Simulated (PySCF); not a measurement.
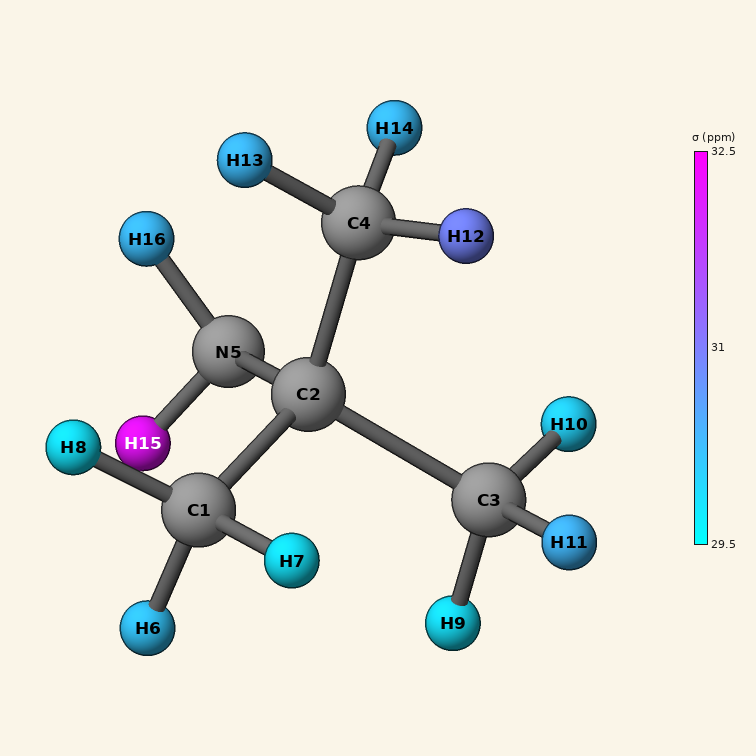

Atoms are coloured by their isotropic NMR shieldings (H only, the others grey). Geometry: a frame of a GFN2-xTB molecular-dynamics simulation, not a minimum. Level of theory: GIAO PBE0/pcSseg-1 NMR shielding, non-relativistic, gas phase (PySCF 2.14.0).

### Which H atom is the most shielded (lowest chemical shift)?

H15 (32.26 ppm).

### Which H atom is the least shielded (highest chemical shift)?

H7, H8 (29.77 ppm).

### How wide is the range of H shifts?

2.49 ppm.

Give the isotropic NMR shieldings of the H atoms atom by atom.

```tsv
atom	σ (ppm)
H6	30.14
H7	29.77
H8	29.77
H9	29.79
H10	29.97
H11	30.31
H12	30.91
H13	30.26
H14	30.23
H15	32.26
H16	30.25
```

Cost: the PBE0/pcSseg-1 NMR shielding run behind this (16 atoms in its input) needed 11 s (wall time) on one thread of Arm Neoverse V1, with a peak memory of 0.68 GiB. The host was shared, so the time is rough.
